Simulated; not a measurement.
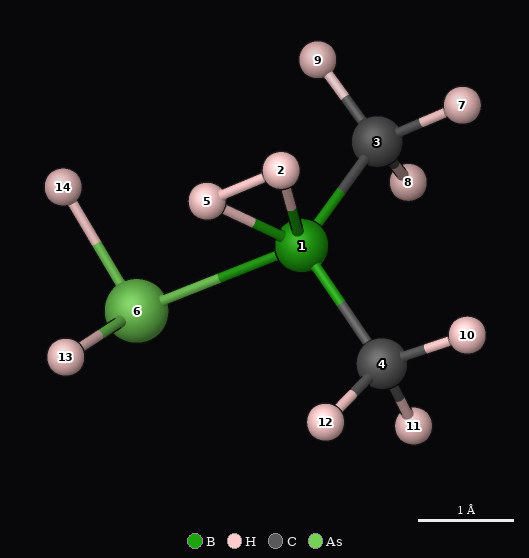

C2H10AsB, before the constrained relaxation. The picture is a ball-and-stick view, seen at a tilt.

The reaction that was planned forms B1–As6, H2–H5 and breaks B1–H2, H5–As6 (atoms numbered from 1 in input order).

All numbers below come from an electronic-structure code, RKS PBE0-D4/def2-SVP.

The input:
```yaml
crystal:
  periodic: [false, false, false]
  atoms:
    - {symbol: B, position_ang: [-0.076300, 0.047200, -0.045700]}
    - {symbol: H, position_ang: [-1.072000, 0.591500, -1.040000]}
    - {symbol: C, position_ang: [0.591600, 1.425700, 0.462200]}
    - {symbol: C, position_ang: [-1.079000, -0.715200, 0.963200]}
    - {symbol: H, position_ang: [-0.382100, -0.020500, -1.355900]}
    - {symbol: As, position_ang: [1.415700, -1.290100, -0.787200]}
    - {symbol: H, position_ang: [-0.131200, 2.143200, 0.850200]}
    - {symbol: H, position_ang: [1.297700, 1.237700, 1.271300]}
    - {symbol: H, position_ang: [1.152100, 1.928100, -0.329400]}
    - {symbol: H, position_ang: [-1.860900, -0.073400, 1.368200]}
    - {symbol: H, position_ang: [-0.535600, -1.111200, 1.821400]}
    - {symbol: H, position_ang: [-1.573100, -1.565900, 0.488400]}
    - {symbol: H, position_ang: [0.482300, -2.121700, -1.648700]}
    - {symbol: H, position_ang: [1.771000, -0.475500, -2.018000]}
basis:
  gaussian: {orbitals: def2-SVP}
hamiltonian: {xc: pbe0, dispersion: d4}
relax: {f_tol: 0.04, max_steps: 150, escape_saddle: false, constraints: [{distance: [0, 5]}, {distance: [1, 4]}, {distance: [0, 1]}, {distance: [4, 5]}]}
```

Command:
```bash
dft run in.yaml --threads 8 --pin off --events-out ev --progress --plain --max-ram 19148MiB
```

> Where does the constrained relaxation end?

The energy falls by 8.39 kJ/mol in 3 geometry steps. Largest force component left free by the constraints: 0.93 eV/Å at the start, 0.019 eV/Å at the end. H13 moves most after the best rigid fit: 0.074 Å. Largest moves by element: H 0.074 Å, As 0.043 Å, B 0.041 Å, C 0.016 Å. Some distances before and after: B1–H5 1.347 → 1.410 Å, B1–C3 1.614 → 1.598 Å, C3–H7 1.090 → 1.102 Å, As6–H13 1.518 → 1.526 Å. Bond angles that change, for instance: H13–As6–H14 88.7° → 92.9°, B1–As6–H13 96.3° → 100.4°, C3–B1–C4 117.6° → 121.0°. The run took 23 s on 8 threads of Intel Xeon @ 2.50GHz, with other jobs on the host.

History of the run:

```tsv
step	E − E(0), kJ/mol	largest force component, eV/Å
0	0.00	0.9327
1	-6.67	0.3083
2	-8.26	0.0975
3	-8.39	0.0191
```

The structure at the end:

```xyz
14

B    -0.0888    0.0657   -0.0108
H    -1.0811    0.6065   -1.0104
C     0.5932    1.4357    0.4508
C    -1.0901   -0.7222    0.9544
H    -0.4141   -0.0001   -1.3812
As    1.3827   -1.2661   -0.8014
H    -0.1370    2.1526    0.8612
H     1.3054    1.2134    1.2640
H     1.1626    1.9482   -0.3404
H    -1.8693   -0.0677    1.3784
H    -0.5123   -1.1157    1.8085
H    -1.5904   -1.5833    0.4843
H     0.4991   -2.1918   -1.6333
H     1.8404   -0.4754   -2.0241
```

The end point in the same view:

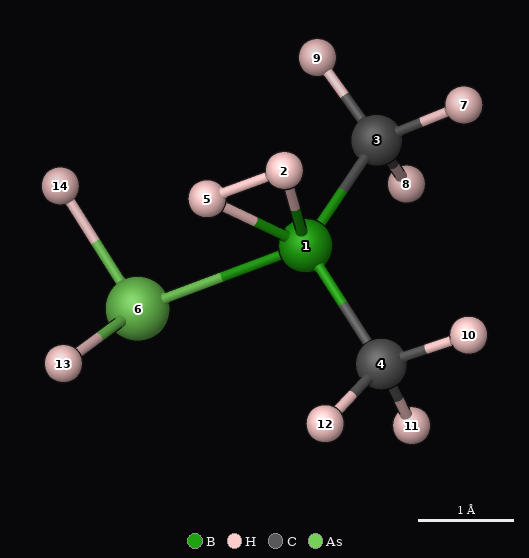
